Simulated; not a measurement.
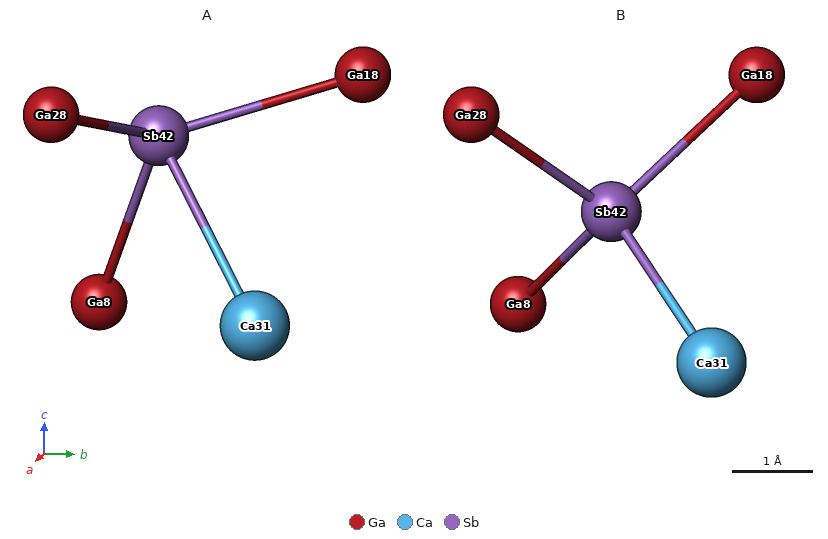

Two geometries of a defect cell of composition Ga30Ca2Sb32, drawn at one scale. One is the start of a relaxation, the other its converged end. A ball-and-stick model of the atoms within 4.2 Å of the atom that moves most (axes of the cell of the calculation (origin shifted)), seen slightly off an axis.

Computed with DFT, PBEsol, PAW, plane waves. Settings: plane-wave cutoff 420 eV; k-point mesh 1 × 1 × 1; mesh shifted by (0.25, 0.25, 0.25); collinear spin; atoms relaxed in a fixed cell; force threshold 0.03 eV/Å; at most 80 steps.

Q: Which of the two is the end point?

A: Structure A is the relaxed one. The atom that moves furthest is Sb42 (1.22 Å roughly along [−1 −1 1]). Largest moves by element: Sb 1.22 Å, Ca 1.00 Å, Ga 0.36 Å. The cell doesn't change. Near-neighbour distances that change, for instance: Ca31–Sb42 2.694 → 2.985 Å, Ga28–Sb42 2.609 → 2.700 Å, Ga18–Sb42 2.643 → 2.688 Å. Among the angles between lasting bonds that change: Ga8–Sb42–Ca31 108.5° → 75.4°, Ga28–Sb42–Ca31 109.5° → 84.0°, Ga18–Sb42–Ca31 107.8° → 83.6°. After 14 geometry steps the energy has fallen by 3.832 eV per cell of the calculation. Largest force component: 2 eV/Å at the start, 0.011 eV/Å at the end. The program noted that the starting moments weren't kept.

Run time: the PBEsol relaxation behind this (64 atoms in its input) needed 49 s of wall time on one NVIDIA GB300 GPU, with 8 threads of Arm Neoverse V2. Launch command: `dft run in.yaml --threads 8 --pin off --max-ram 118750MiB --runs-dir r --events-out ev --progress --plain --backend cuda --devices 0,`. The host was shared, and the program was a development build.
